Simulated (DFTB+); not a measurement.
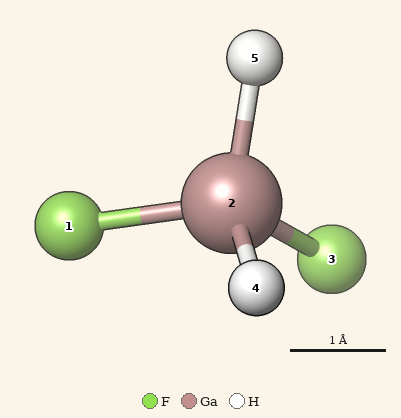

*The input geometry (ball-and-stick view, seen at a tilt; atoms are numbered from 1 in the order of the input). Sticks mark near contacts.*

Bond lengths as drawn: F–Ga 1.79 to 1.80 Å and Ga–H 1.55 Å.

**GaH$_{2}$F$_{2}$ (charge −1): single-point calculation**

GaH$_{2}$F$_{2}$, charge −1, SMILES [F][GaH2-][F], computed with GFN2-xTB, R-SCC, dispersion built in (DFTB+ 25.1).

The geometry comes from this level: GFN2-xTB.

**The input (dftb_in.hsd)**
```
# GFN2-XTB single point
Geometry = GenFormat {
  <<< "start.gen"
}

Hamiltonian = xTB {
  Method = "GFN2-xTB"
  Charge = -1
  Filling = Gaussian {
    Temperature [K] = 300
  }
}

Options {
  WriteResultsTag = Yes
}

ParserOptions {
  ParserVersion = 14
}
```

**File start.gen**
```
5 C
F Ga H
   1  1     -0.274910     -0.534640      1.633010
   2  2      0.069440     -0.037490     -0.057030
   3  1     -1.087530      1.262430     -0.501770
   4  3     -0.208340     -1.257870     -0.979630
   5  3      1.501350      0.567570     -0.094580
```

Launch command:
```bash
dftb+ > dftb.out
```

**Output**
```
|  DFTB+ development version (commit: a23bfb2)

Reading input file 'dftb_in.hsd'
Parser version: 14

--------------------------------------------------------------------------------

Processed input in HSD format written to 'dftb_pin.hsd'

Starting initialization...
--------------------------------------------------------------------------------
WARNING!
-> Dipole printed for a charged system : origin dependent quantity
OpenMP threads:              1
Chosen random seed:          727179068
Current stacksize:           unlimited
Mode:                        Static calculation
Self consistent charges:     Yes
SCC-tolerance:                 0.100000E-04
Max. scc iterations:                    100
Shell resolved Hubbard:      Yes
Spin polarisation:           No
Nr. of up electrons:            10.000000
Nr. of down electrons:          10.000000
Periodic boundaries:         No
Electronic solver:           Relatively robust
Mixer:                       Broyden mixer
Mixing parameter:                  0.200000
Nr. of chrg. vec. in memory:            100
Max. SCC-cycles:                        100
tblite library version:      0.3.0
-> parametrization:          GFN2-xTB
-> repulsion:                Yes
-> dispersion:               Yes
-> halogen bonding:          No
-> electrostatics:           Yes
   -> isotropic:             Yes
   -> anisotropic:           Yes
   -> third-order:           Yes
Electronic temperature:              0.950045E-03 H      0.258520E-01 eV
Initial charges:             Set automatically (system chrg:  -0.100E+01)
Included shells:             F:  s, p
                            Ga:  s, p, d
                             H:  s
Extra options:
                             Mulliken analysis

--------------------------------------------------------------------------------

***  Geometry step: 0

 iSCC Total electronic   Diff electronic      SCC error
    1   -0.11930035E+02    0.00000000E+00    0.13931988E+01
    2   -0.11997141E+02   -0.11930035E+02    0.99209754E+00
    3   -0.12042063E+02   -0.67106566E-01    0.44986452E+00
    4   -0.12061173E+02   -0.44921478E-01    0.32204494E+00
    5   -0.12027697E+02   -0.19110037E-01    0.56877895E+00
    6   -0.12086233E+02    0.33475715E-01    0.11854915E+00
    7   -0.12089398E+02   -0.58535920E-01    0.19549373E-01
    8   -0.12089365E+02   -0.31652117E-02    0.66057063E-02
    9   -0.12089377E+02    0.33347555E-04    0.24272191E-02
   10   -0.12089360E+02   -0.12388034E-04    0.24741843E-02
   11   -0.12089364E+02    0.16891932E-04    0.43442167E-03
   12   -0.12089366E+02   -0.35201844E-05    0.79840816E-04
   13   -0.12089366E+02   -0.27508125E-05    0.28347348E-04
   14   -0.12089366E+02    0.30720828E-06    0.10370454E-04
   15   -0.12089366E+02   -0.79692821E-07    0.71771984E-05

Total Energy:                      -12.0787341228 H         -328.6791 eV
Extrapolated to 0K:                -12.0787341228 H         -328.6791 eV
Total Mermin free energy:          -12.0787341228 H         -328.6791 eV
Force related energy:              -12.0787341228 H         -328.6791 eV

--------------------------------------------------------------------------------
--------------------------------------------------------------------------------
SCC                                    +       0.01 ( 86.8%)       0.03 ( 96.3%)
--------------------------------------------------------------------------------
Missing                                +       0.00 ( 13.2%)       0.00 (  3.7%)
Total                                  =       0.01 (100.0%)       0.03 (100.0%)
--------------------------------------------------------------------------------
```

**File band.out**
```
 KPT            1  SPIN            1  KWEIGHT    1.0000000000000000
     1    -15.9439  2.00000
     2    -15.8205  2.00000
     3     -9.7156  2.00000
     4     -7.7050  2.00000
     5     -7.5947  2.00000
     6     -7.5674  2.00000
     7     -7.4829  2.00000
     8     -7.2262  2.00000
     9     -6.9989  2.00000
    10     -6.2334  2.00000
    11      2.6934  0.00000
    12      3.3532  0.00000
    13      4.4555  0.00000
    14      4.4607  0.00000
    15      6.0079  0.00000
    16      7.2609  0.00000
    17     29.5253  0.00000
    18     33.4080  0.00000
    19     36.0431  0.00000
```

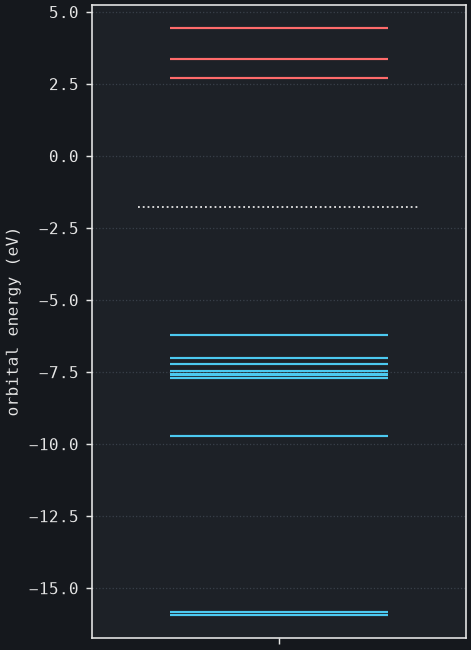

*Orbital energies near the frontier; the dotted line parts filled from empty levels, and levels within 0.02 eV of each other stand side by side.*

Highest filled −6.23 eV, lowest empty 2.69 eV, 8.92 eV apart.

**Summary**

| quantity | value |
| --- | --- |
| outcome | converged |
| Mermin free energy | −12.078734 hartree |
| basis functions | 19 |
| HOMO | −6.23 eV |
| LUMO | 2.69 eV |
| hardware | 1 thread of AMD EPYC (Zen 3), 32 GiB of memory available, shared host |
| peak memory | 0.071 GiB |

**Notes**

Settings noted for this run: electronic_temperature.

The DFTB+ run behind this (5 atoms in its input) took 0.06 s (wall time) on one thread of AMD EPYC 7R43 (Zen 3). The machine was shared with other jobs.
